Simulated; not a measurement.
# Relaxation around a Cu interstitial in InP

A Cu interstitial in InP, a crystal with space group F4̄3m: charge state +1, in a supercell of 55 atoms. The atoms were relaxed with r²SCAN.

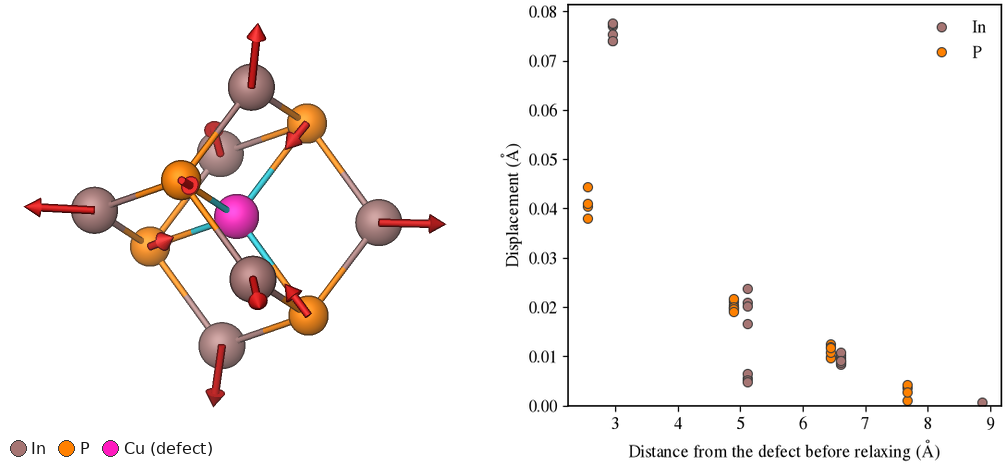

Left: the surroundings of the defect before relaxing, with arrows 19 times as long as the displacements. Right: how far each other atom moves.

The nearest neighbours of the Cu atom are four P. Their distance from it shrinks from 2.56 to 2.52 Å on average. The largest displacement of another atom is 0.08 Å; beyond 6.3 Å, half the shortest distance between a defect and its periodic image, no atom moves by more than 0.02 Å.

Cost of the run (relaxation of atoms, r2SCAN, In27CuP27, 55 atoms, charge +1, k-mesh 2×2×2, cutoff 500 eV): 12 min of wall time on 4 threads of Arm Neoverse V1, shared host.
